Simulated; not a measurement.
```
atom    x (Å)    y (Å)    z (Å)
   K  -0.2896   0.0145  -3.2362
   O   0.4661   0.2969   1.4515
   C  -0.2313  -0.2507   0.4930
   O  -0.0928  -0.0249  -0.6905
   H   1.1180   0.9162   1.0859
   H  -0.9703  -0.9520   0.8964
```

Geometry: PBE0-D4/def2-TZVP.

Method: RKS PBE0-D4/def2-TZVPPD.

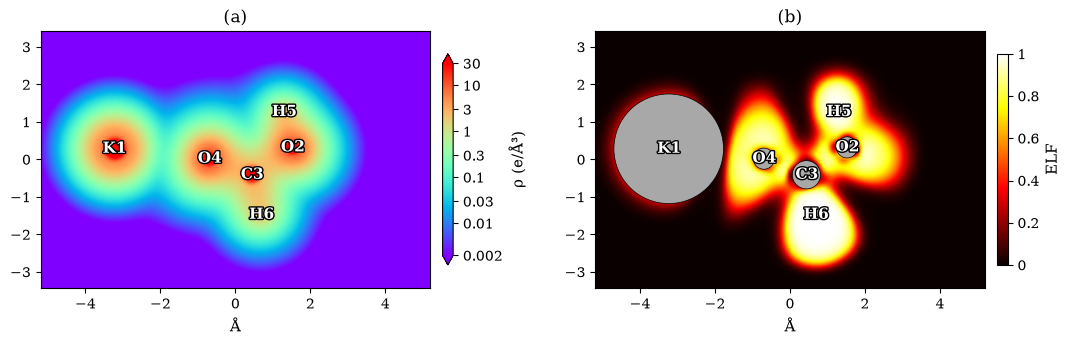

CH₂KO₂ (charge +1). (a) electron density; (b) ELF on the molecular plane. Grey discs cover the atomic cores in the ELF map.

Q: Interpret the plot.

A:
- Atoms in the plane: K, O, C and H.
- C–O (1.21 Å): the density is about 3.3 e/Å³ at the midpoint; the ELF peaks at about 0.85 between the atoms (a short, multiple covalent bond).
- K–O (2.55 Å): ρ at the midpoint is about 0.15 e/Å³; the ELF is about 0.05 at the midpoint (an ionic contact with no shared pair).
- O–H (0.97 Å): the density is about 3.8 e/Å³ at the midpoint; the ELF climbs to about 1 towards the hydrogen, as it does in any bond to H (an ordinary covalent bond to hydrogen).
- C–O (1.31 Å): ρ at the midpoint is about 2.7 e/Å³; the ELF peaks at about 0.90 between the atoms, as expected for a polar covalent bond.
- C–H (1.10 Å): ρ is about 2.2 e/Å³ halfway; the ELF climbs to about 1 towards the hydrogen (an ordinary covalent bond to hydrogen).
- The ELF also peaks beside O2, away from the bonds: lone-pair regions.

Timing: the PBE0-D4/def2-TZVPPD run behind this (6 atoms in its input) took 3.4 s of wall time on 2 threads (processor not recorded). Launch command: `dft run in.yaml --threads 2 --pin off --events-out ev --progress --plain --max-ram 5222MiB`. The program was a development build.
